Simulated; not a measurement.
# Run report: C$_{3}$H$_{11}$NSi, molecular dynamics (part 1 of 3)

C$_{3}$H$_{11}$NSi, computed with RKS PBE/STO-3G.

It belongs to a series of runs on one base structure; here: dynamics from the last frame of an earlier run.

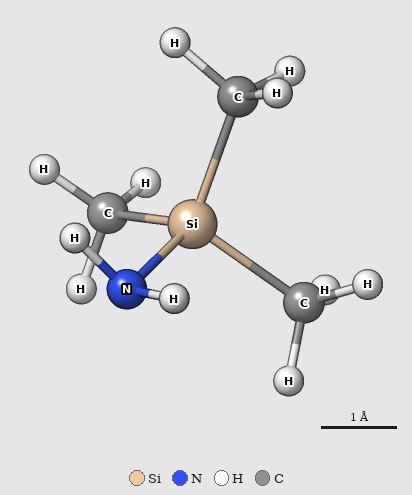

Figure 1. The starting structure (ball-and-stick view, seen at a tilt). Bond lengths as drawn: C–H 1.06 to 1.12 Å, C–Si 1.88 to 1.89 Å, H–N 1.04 to 1.06 Å and N–Si 1.82 Å.

### The input
```yaml
crystal:
  periodic: [false, false, false]
  atoms:
    - { symbol: Si, position_ang: [0.028525, -0.077454, 0.04826] }
    - { symbol: "N", position_ang: [0.109948, -0.594132, 1.786674] }
    - { symbol: H, position_ang: [-0.874034, -0.494605, 2.180108] }
    - { symbol: H, position_ang: [0.610115, 0.132568, 2.331816] }
    - { symbol: C, position_ang: [1.813454, 0.138619, -0.549472] }
    - { symbol: H, position_ang: [2.483781, -0.560463, -0.070386] }
    - { symbol: H, position_ang: [1.878171, -0.02601, -1.615127] }
    - { symbol: H, position_ang: [2.174302, 1.148072, -0.351699] }
    - { symbol: C, position_ang: [-0.890126, 1.538128, -0.257093] }
    - { symbol: H, position_ang: [-1.994156, 1.386801, -0.164605] }
    - { symbol: H, position_ang: [-0.594679, 2.354356, 0.396375] }
    - { symbol: H, position_ang: [-0.692508, 1.85486, -1.307306] }
    - { symbol: C, position_ang: [-0.807122, -1.44852, -0.957227] }
    - { symbol: H, position_ang: [-1.811223, -1.602342, -0.660453] }
    - { symbol: H, position_ang: [-0.779351, -1.2511, -2.026003] }
    - { symbol: H, position_ang: [-0.254723, -2.390101, -0.752596] }
basis:
  gaussian: { orbitals: STO-3G }
hamiltonian:
  xc: pbe
md:
  timestep: 0.5
  n_steps: 100
  ensemble: nve
  temperature: 200.0
  initial_velocities: maxwell_boltzmann
  seed: 574336
  masses: [{ species: H, mass: 2.014 }]
```

Run as:
```bash
dft run input.yaml --threads 1 --pin off --max-ram 2048MiB --backend cpu --events-out ev --progress --plain --runs-dir out
```

### The program's output
```
Engine: dft, x86_64-unknown-linux-gnu
Functional definition: PBE
  parameter kappa = 0.804
  parameter beta = 0.06672455060314922
  exchange = pbe_x(kappa = kappa, mu = beta*pi^2/3)
  correlation = pbe_c(beta = beta)
576 factors; integrals over basis functions are off by at most 1.4e-5 eV
mean field evaluation 1: about -12496.9297 eV, gradient 2.7e1 eV
mean field evaluation 2: about -12495.1586 eV, gradient 3.7e1 eV
mean field evaluation 4: about -12499.2103 eV, gradient 1.5e0 eV
mean field evaluation 8: about -12499.0741 eV, gradient 2.1e-2 eV
mean field -12499.07411189 eV, -459.3325014353 hartree, gradient 6.3e-5 eV, S^2 0.000000; 0 other end points of the search recorded, 0 dependent functions left out
the calculation of the forces begins
reference -12499.07414111 eV, -459.3325025092 hartree; 25, 25 occupied and 15, 15 virtual orbitals, 576 factors
md step     0: t =     0.00 fs  T =   200.0 K  F+E_penalty+E_count = -12499.07411189 eV  E_kin = 0.361928 eV  conserved = -12498.71218389 eV  (21 SCF iters)
these checks for a lower state are left out or cut short: starts, cluster_reference, orbital_swaps, neighbouring_geometries, increment
576 factors; integrals over basis functions are off by at most 1.4e-5 eV
mean field evaluation 16: about -12499.0767 eV, gradient 7.3e-4 eV
mean field -12499.07665618 eV, -459.3325949361 hartree, gradient 1.0e-5 eV, S^2 0.000000; 0 other end points of the search recorded, 0 dependent functions left out
the calculation of the forces begins
reference -12499.07668541 eV, -459.3325960102 hartree; 25, 25 occupied and 15, 15 virtual orbitals, 576 factors
md step     1: t =     0.50 fs  T =   201.4 K  F+E_penalty+E_count = -12499.07665618 eV  E_kin = 0.364449 eV  conserved = -12498.71220673 eV  (20 SCF iters)
[... from here on the SCF iterations and repeated set-up lines of each step are left out, up to the last step ...]
md step     2: t =     1.00 fs  T =   205.1 K  F+E_penalty+E_count = -12499.08347674 eV  E_kin = 0.371152 eV  conserved = -12498.71232447 eV  (20 SCF iters)
md step     3: t =     1.50 fs  T =   210.1 K  F+E_penalty+E_count = -12499.09267099 eV  E_kin = 0.380171 eV  conserved = -12498.71250048 eV  (25 SCF iters)
md step     4: t =     2.00 fs  T =   214.8 K  F+E_penalty+E_count = -12499.10139971 eV  E_kin = 0.388714 eV  conserved = -12498.71268616 eV  (25 SCF iters)
md step     5: t =     2.50 fs  T =   217.6 K  F+E_penalty+E_count = -12499.10664563 eV  E_kin = 0.393810 eV  conserved = -12498.71283549 eV  (25 SCF iters)
md step     6: t =     3.00 fs  T =   217.2 K  F+E_penalty+E_count = -12499.10594623 eV  E_kin = 0.393032 eV  conserved = -12498.71291423 eV  (25 SCF iters)
md step     7: t =     3.50 fs  T =   212.8 K  F+E_penalty+E_count = -12499.09793575 eV  E_kin = 0.385028 eV  conserved = -12498.71290805 eV  (25 SCF iters)
md step     8: t =     4.00 fs  T =   204.3 K  F+E_penalty+E_count = -12499.08259292 eV  E_kin = 0.369772 eV  conserved = -12498.71282122 eV  (25 SCF iters)
md step     9: t =     4.50 fs  T =   192.6 K  F+E_penalty+E_count = -12499.06119165 eV  E_kin = 0.348519 eV  conserved = -12498.71267228 eV  (25 SCF iters)
md step    10: t =     5.00 fs  T =   178.8 K  F+E_penalty+E_count = -12499.03601825 eV  E_kin = 0.323530 eV  conserved = -12498.71248809 eV  (25 SCF iters)
md step    11: t =     5.50 fs  T =   164.5 K  F+E_penalty+E_count = -12499.00995209 eV  E_kin = 0.297656 eV  conserved = -12498.71229656 eV  (20 SCF iters)
md step    12: t =     6.00 fs  T =   151.3 K  F+E_penalty+E_count = -12498.98601086 eV  E_kin = 0.273885 eV  conserved = -12498.71212576 eV  (20 SCF iters)
md step    13: t =     6.50 fs  T =   140.9 K  F+E_penalty+E_count = -12498.96691383 eV  E_kin = 0.254916 eV  conserved = -12498.71199751 eV  (20 SCF iters)
md step    14: t =     7.00 fs  T =   134.2 K  F+E_penalty+E_count = -12498.95471201 eV  E_kin = 0.242782 eV  conserved = -12498.71193011 eV  (20 SCF iters)
md step    15: t =     7.50 fs  T =   131.8 K  F+E_penalty+E_count = -12498.95048800 eV  E_kin = 0.238551 eV  conserved = -12498.71193659 eV  (20 SCF iters)
md step    16: t =     8.00 fs  T =   133.8 K  F+E_penalty+E_count = -12498.95414896 eV  E_kin = 0.242126 eV  conserved = -12498.71202261 eV  (20 SCF iters)
md step    17: t =     8.50 fs  T =   139.3 K  F+E_penalty+E_count = -12498.96434654 eV  E_kin = 0.252164 eV  conserved = -12498.71218254 eV  (19 SCF iters)
md step    18: t =     9.00 fs  T =   147.1 K  F+E_penalty+E_count = -12498.97857880 eV  E_kin = 0.266182 eV  conserved = -12498.71239644 eV  (24 SCF iters)
md step    19: t =     9.50 fs  T =   155.2 K  F+E_penalty+E_count = -12498.99352152 eV  E_kin = 0.280893 eV  conserved = -12498.71262867 eV  (20 SCF iters)
md step    20: t =    10.00 fs  T =   161.8 K  F+E_penalty+E_count = -12499.00559942 eV  E_kin = 0.292768 eV  conserved = -12498.71283182 eV  (25 SCF iters)
md step    21: t =    10.50 fs  T =   165.1 K  F+E_penalty+E_count = -12499.01172904 eV  E_kin = 0.298772 eV  conserved = -12498.71295681 eV  (25 SCF iters)
md step    22: t =    11.00 fs  T =   164.2 K  F+E_penalty+E_count = -12499.01007319 eV  E_kin = 0.297105 eV  conserved = -12498.71296786 eV  (25 SCF iters)
md step    23: t =    11.50 fs  T =   159.0 K  F+E_penalty+E_count = -12499.00058040 eV  E_kin = 0.287724 eV  conserved = -12498.71285623 eV  (25 SCF iters)
md step    24: t =    12.00 fs  T =   150.6 K  F+E_penalty+E_count = -12498.98509573 eV  E_kin = 0.272447 eV  conserved = -12498.71264902 eV  (25 SCF iters)
md step    25: t =    12.50 fs  T =   140.7 K  F+E_penalty+E_count = -12498.96693260 eV  E_kin = 0.254530 eV  conserved = -12498.71240304 eV  (19 SCF iters)
md step    26: t =    13.00 fs  T =   131.4 K  F+E_penalty+E_count = -12498.94999092 eV  E_kin = 0.237804 eV  conserved = -12498.71218664 eV  (20 SCF iters)
md step    27: t =    13.50 fs  T =   124.7 K  F+E_penalty+E_count = -12498.93769250 eV  E_kin = 0.225634 eV  conserved = -12498.71205801 eV  (20 SCF iters)
md step    28: t =    14.00 fs  T =   121.6 K  F+E_penalty+E_count = -12498.93208265 eV  E_kin = 0.220038 eV  conserved = -12498.71204506 eV  (20 SCF iters)
md step    29: t =    14.50 fs  T =   122.3 K  F+E_penalty+E_count = -12498.93338874 eV  E_kin = 0.221249 eV  conserved = -12498.71213962 eV  (20 SCF iters)
md step    30: t =    15.00 fs  T =   125.9 K  F+E_penalty+E_count = -12498.94013215 eV  E_kin = 0.227827 eV  conserved = -12498.71230485 eV  (20 SCF iters)
md step    31: t =    15.50 fs  T =   131.1 K  F+E_penalty+E_count = -12498.94968769 eV  E_kin = 0.237197 eV  conserved = -12498.71249091 eV  (21 SCF iters)
md step    32: t =    16.00 fs  T =   136.2 K  F+E_penalty+E_count = -12498.95905540 eV  E_kin = 0.246405 eV  conserved = -12498.71265086 eV  (21 SCF iters)
md step    33: t =    16.50 fs  T =   139.7 K  F+E_penalty+E_count = -12498.96559804 eV  E_kin = 0.252845 eV  conserved = -12498.71275336 eV  (21 SCF iters)
md step    34: t =    17.00 fs  T =   140.8 K  F+E_penalty+E_count = -12498.96756344 eV  E_kin = 0.254779 eV  conserved = -12498.71278422 eV  (21 SCF iters)
md step    35: t =    17.50 fs  T =   139.0 K  F+E_penalty+E_count = -12498.96433152 eV  E_kin = 0.251587 eV  conserved = -12498.71274429 eV  (21 SCF iters)
md step    36: t =    18.00 fs  T =   134.7 K  F+E_penalty+E_count = -12498.95641158 eV  E_kin = 0.243765 eV  conserved = -12498.71264675 eV  (21 SCF iters)
md step    37: t =    18.50 fs  T =   128.6 K  F+E_penalty+E_count = -12498.94525537 eV  E_kin = 0.232746 eV  conserved = -12498.71250979 eV  (21 SCF iters)
md step    38: t =    19.00 fs  T =   121.9 K  F+E_penalty+E_count = -12498.93297010 eV  E_kin = 0.220615 eV  conserved = -12498.71235472 eV  (21 SCF iters)
md step    39: t =    19.50 fs  T =   115.9 K  F+E_penalty+E_count = -12498.92197954 eV  E_kin = 0.209776 eV  conserved = -12498.71220323 eV  (21 SCF iters)
md step    40: t =    20.00 fs  T =   112.0 K  F+E_penalty+E_count = -12498.91466770 eV  E_kin = 0.202590 eV  conserved = -12498.71207730 eV  (20 SCF iters)
md step    41: t =    20.50 fs  T =   111.1 K  F+E_penalty+E_count = -12498.91302105 eV  E_kin = 0.201023 eV  conserved = -12498.71199785 eV  (23 SCF iters)
md step    42: t =    21.00 fs  T =   114.0 K  F+E_penalty+E_count = -12498.91829304 eV  E_kin = 0.206311 eV  conserved = -12498.71198210 eV  (19 SCF iters)
md step    43: t =    21.50 fs  T =   120.8 K  F+E_penalty+E_count = -12498.93073133 eV  E_kin = 0.218691 eV  conserved = -12498.71204017 eV  (19 SCF iters)
md step    44: t =    22.00 fs  T =   131.1 K  F+E_penalty+E_count = -12498.94942481 eV  E_kin = 0.237254 eV  conserved = -12498.71217058 eV  (20 SCF iters)
md step    45: t =    22.50 fs  T =   143.7 K  F+E_penalty+E_count = -12498.97233693 eV  E_kin = 0.259980 eV  conserved = -12498.71235717 eV  (20 SCF iters)
md step    46: t =    23.00 fs  T =   156.9 K  F+E_penalty+E_count = -12498.99657404 eV  E_kin = 0.284006 eV  conserved = -12498.71256811 eV  (20 SCF iters)
md step    47: t =    23.50 fs  T =   169.2 K  F+E_penalty+E_count = -12499.01889266 eV  E_kin = 0.306132 eV  conserved = -12498.71276019 eV  (25 SCF iters)
md step    48: t =    24.00 fs  T =   178.8 K  F+E_penalty+E_count = -12499.03637323 eV  E_kin = 0.323485 eV  conserved = -12498.71288846 eV  (25 SCF iters)
md step    49: t =    24.50 fs  T =   184.7 K  F+E_penalty+E_count = -12499.04710694 eV  E_kin = 0.334187 eV  conserved = -12498.71292037 eV  (25 SCF iters)
md step    50: t =    25.00 fs  T =   186.7 K  F+E_penalty+E_count = -12499.05068442 eV  E_kin = 0.337836 eV  conserved = -12498.71284864 eV  (25 SCF iters)
md step    51: t =    25.50 fs  T =   185.4 K  F+E_penalty+E_count = -12499.04829182 eV  E_kin = 0.335594 eV  conserved = -12498.71269749 eV  (25 SCF iters)
md step    52: t =    26.00 fs  T =   182.3 K  F+E_penalty+E_count = -12499.04232503 eV  E_kin = 0.329807 eV  conserved = -12498.71251787 eV  (25 SCF iters)
md step    53: t =    26.50 fs  T =   178.6 K  F+E_penalty+E_count = -12499.03560711 eV  E_kin = 0.323239 eV  conserved = -12498.71236838 eV  (25 SCF iters)
md step    54: t =    27.00 fs  T =   175.8 K  F+E_penalty+E_count = -12499.03048098 eV  E_kin = 0.318185 eV  conserved = -12498.71229568 eV  (20 SCF iters)
md step    55: t =    27.50 fs  T =   174.5 K  F+E_penalty+E_count = -12499.02810706 eV  E_kin = 0.315794 eV  conserved = -12498.71231344 eV  (20 SCF iters)
md step    56: t =    28.00 fs  T =   174.5 K  F+E_penalty+E_count = -12499.02823593 eV  E_kin = 0.315833 eV  conserved = -12498.71240326 eV  (20 SCF iters)
md step    57: t =    28.50 fs  T =   175.2 K  F+E_penalty+E_count = -12499.02948458 eV  E_kin = 0.316960 eV  conserved = -12498.71252430 eV  (19 SCF iters)
md step    58: t =    29.00 fs  T =   175.3 K  F+E_penalty+E_count = -12499.02994572 eV  E_kin = 0.317311 eV  conserved = -12498.71263464 eV  (19 SCF iters)
md step    59: t =    29.50 fs  T =   174.1 K  F+E_penalty+E_count = -12499.02783326 eV  E_kin = 0.315127 eV  conserved = -12498.71270640 eV  (19 SCF iters)
md step    60: t =    30.00 fs  T =   170.9 K  F+E_penalty+E_count = -12499.02192890 eV  E_kin = 0.309198 eV  conserved = -12498.71273057 eV  (20 SCF iters)
md step    61: t =    30.50 fs  T =   165.2 K  F+E_penalty+E_count = -12499.01174631 eV  E_kin = 0.299034 eV  conserved = -12498.71271247 eV  (20 SCF iters)
md step    62: t =    31.00 fs  T =   157.4 K  F+E_penalty+E_count = -12498.99747626 eV  E_kin = 0.284814 eV  conserved = -12498.71266194 eV  (20 SCF iters)
md step    63: t =    31.50 fs  T =   147.7 K  F+E_penalty+E_count = -12498.97984444 eV  E_kin = 0.267257 eV  conserved = -12498.71258788 eV  (24 SCF iters)
md step    64: t =    32.00 fs  T =   136.8 K  F+E_penalty+E_count = -12498.95997640 eV  E_kin = 0.247481 eV  conserved = -12498.71249578 eV  (20 SCF iters)
md step    65: t =    32.50 fs  T =   125.4 K  F+E_penalty+E_count = -12498.93929746 eV  E_kin = 0.226906 eV  conserved = -12498.71239111 eV  (20 SCF iters)
md step    66: t =    33.00 fs  T =   114.5 K  F+E_penalty+E_count = -12498.91942982 eV  E_kin = 0.207146 eV  conserved = -12498.71228399 eV  (20 SCF iters)
md step    67: t =    33.50 fs  T =   104.9 K  F+E_penalty+E_count = -12498.90203375 eV  E_kin = 0.189845 eV  conserved = -12498.71218836 eV  (20 SCF iters)
md step    68: t =    34.00 fs  T =    97.5 K  F+E_penalty+E_count = -12498.88857932 eV  E_kin = 0.176457 eV  conserved = -12498.71212197 eV  (20 SCF iters)
md step    69: t =    34.50 fs  T =    92.8 K  F+E_penalty+E_count = -12498.88006969 eV  E_kin = 0.167967 eV  conserved = -12498.71210234 eV  (20 SCF iters)
md step    70: t =    35.00 fs  T =    91.0 K  F+E_penalty+E_count = -12498.87678176 eV  E_kin = 0.164642 eV  conserved = -12498.71213981 eV  (20 SCF iters)
md step    71: t =    35.50 fs  T =    91.7 K  F+E_penalty+E_count = -12498.87811414 eV  E_kin = 0.165881 eV  conserved = -12498.71223357 eV  (20 SCF iters)
md step    72: t =    36.00 fs  T =    94.1 K  F+E_penalty+E_count = -12498.88261707 eV  E_kin = 0.170249 eV  conserved = -12498.71236766 eV  (20 SCF iters)
md step    73: t =    36.50 fs  T =    97.1 K  F+E_penalty+E_count = -12498.88825279 eV  E_kin = 0.175741 eV  conserved = -12498.71251180 eV  (20 SCF iters)
md step    74: t =    37.00 fs  T =    99.6 K  F+E_penalty+E_count = -12498.89287040 eV  E_kin = 0.180243 eV  conserved = -12498.71262748 eV  (20 SCF iters)
md step    75: t =    37.50 fs  T =   100.6 K  F+E_penalty+E_count = -12498.89480007 eV  E_kin = 0.182121 eV  conserved = -12498.71267884 eV  (25 SCF iters)
md step    76: t =    38.00 fs  T =    99.9 K  F+E_penalty+E_count = -12498.89339314 eV  E_kin = 0.180747 eV  conserved = -12498.71264574 eV  (25 SCF iters)
md step    77: t =    38.50 fs  T =    97.7 K  F+E_penalty+E_count = -12498.88929946 eV  E_kin = 0.176762 eV  conserved = -12498.71253766 eV  (20 SCF iters)
md step    78: t =    39.00 fs  T =    95.0 K  F+E_penalty+E_count = -12498.88430406 eV  E_kin = 0.171910 eV  conserved = -12498.71239386 eV  (20 SCF iters)
md step    79: t =    39.50 fs  T =    93.1 K  F+E_penalty+E_count = -12498.88070673 eV  E_kin = 0.168433 eV  conserved = -12498.71227331 eV  (20 SCF iters)
md step    80: t =    40.00 fs  T =    92.9 K  F+E_penalty+E_count = -12498.88042522 eV  E_kin = 0.168196 eV  conserved = -12498.71222881 eV  (19 SCF iters)
md step    81: t =    40.50 fs  T =    95.0 K  F+E_penalty+E_count = -12498.88419349 eV  E_kin = 0.171911 eV  conserved = -12498.71228257 eV  (19 SCF iters)
md step    82: t =    41.00 fs  T =    98.8 K  F+E_penalty+E_count = -12498.89122919 eV  E_kin = 0.178816 eV  conserved = -12498.71241305 eV  (19 SCF iters)
md step    83: t =    41.50 fs  T =   103.3 K  F+E_penalty+E_count = -12498.89955481 eV  E_kin = 0.186989 eV  conserved = -12498.71256575 eV  (19 SCF iters)
md step    84: t =    42.00 fs  T =   107.3 K  F+E_penalty+E_count = -12498.90682431 eV  E_kin = 0.194146 eV  conserved = -12498.71267838 eV  (19 SCF iters)
md step    85: t =    42.50 fs  T =   109.7 K  F+E_penalty+E_count = -12498.91126150 eV  E_kin = 0.198550 eV  conserved = -12498.71271119 eV  (19 SCF iters)
md step    86: t =    43.00 fs  T =   110.3 K  F+E_penalty+E_count = -12498.91227098 eV  E_kin = 0.199609 eV  conserved = -12498.71266236 eV  (20 SCF iters)
md step    87: t =    43.50 fs  T =   109.4 K  F+E_penalty+E_count = -12498.91048724 eV  E_kin = 0.197924 eV  conserved = -12498.71256299 eV  (23 SCF iters)
md step    88: t =    44.00 fs  T =   107.7 K  F+E_penalty+E_count = -12498.90732562 eV  E_kin = 0.194868 eV  conserved = -12498.71245781 eV  (20 SCF iters)
md step    89: t =    44.50 fs  T =   106.1 K  F+E_penalty+E_count = -12498.90431994 eV  E_kin = 0.191937 eV  conserved = -12498.71238274 eV  (20 SCF iters)
md step    90: t =    45.00 fs  T =   105.1 K  F+E_penalty+E_count = -12498.90257558 eV  E_kin = 0.190223 eV  conserved = -12498.71235219 eV  (20 SCF iters)
md step    91: t =    45.50 fs  T =   105.1 K  F+E_penalty+E_count = -12498.90253710 eV  E_kin = 0.190178 eV  conserved = -12498.71235865 eV  (20 SCF iters)
md step    92: t =    46.00 fs  T =   105.9 K  F+E_penalty+E_count = -12498.90408049 eV  E_kin = 0.191697 eV  conserved = -12498.71238310 eV  (20 SCF iters)
md step    93: t =    46.50 fs  T =   107.4 K  F+E_penalty+E_count = -12498.90678992 eV  E_kin = 0.194383 eV  conserved = -12498.71240680 eV  (20 SCF iters)
md step    94: t =    47.00 fs  T =   109.3 K  F+E_penalty+E_count = -12498.91024068 eV  E_kin = 0.197821 eV  conserved = -12498.71241987 eV  (20 SCF iters)
md step    95: t =    47.50 fs  T =   111.5 K  F+E_penalty+E_count = -12498.91415910 eV  E_kin = 0.201737 eV  conserved = -12498.71242248 eV  (20 SCF iters)
md step    96: t =    48.00 fs  T =   113.8 K  F+E_penalty+E_count = -12498.91842807 eV  E_kin = 0.206005 eV  conserved = -12498.71242264 eV  (20 SCF iters)
md step    97: t =    48.50 fs  T =   116.4 K  F+E_penalty+E_count = -12498.92298277 eV  E_kin = 0.210554 eV  conserved = -12498.71242907 eV  (20 SCF iters)
md step    98: t =    49.00 fs  T =   118.9 K  F+E_penalty+E_count = -12498.92769199 eV  E_kin = 0.215247 eV  conserved = -12498.71244536 eV  (19 SCF iters)
md step    99: t =    49.50 fs  T =   121.5 K  F+E_penalty+E_count = -12498.93231256 eV  E_kin = 0.219846 eV  conserved = -12498.71246647 eV  (18 SCF iters)
these checks for a lower state are left out or cut short: starts, cluster_reference, orbital_swaps, neighbouring_geometries, increment
577 factors; integrals over basis functions are off by at most 2.3e-5 eV
mean field -12498.93656558 eV, -459.3274467017 hartree, gradient 3.9e-6 eV, S^2 0.000000; 0 other end points of the search recorded, 0 dependent functions left out
the calculation of the forces begins
reference -12498.93659492 eV, -459.3274477796 hartree; 25, 25 occupied and 15, 15 virtual orbitals, 577 factors
577 factors; integrals over basis functions are off by at most 2.3e-5 eV
mean field evaluation 704: about -12499.0887 eV, gradient 1.4e0 eV
mean field -12498.93656558 eV, -459.3274467017 hartree, gradient 3.9e-6 eV, S^2 0.000000; 1 other end points of the search recorded, 0 dependent functions left out
the calculation of the forces begins
reference -12498.93659492 eV, -459.3274477796 hartree; 25, 25 occupied and 15, 15 virtual orbitals, 577 factors
md step   100: t =    50.00 fs  T =   123.8 K  F+E_penalty+E_count = -12498.93656558 eV  E_kin = 0.224085 eV  conserved = -12498.71248063 eV  (22 SCF iters)
```

Run time: the PBE/STO-3G dynamics run behind this (16 atoms in its input) took 3.9 min of wall time on one thread of Intel Xeon Platinum 8488C (Sapphire Rapids), with a peak memory of 0.12 GiB. The host was shared, so the time is rough. The program was a development build.
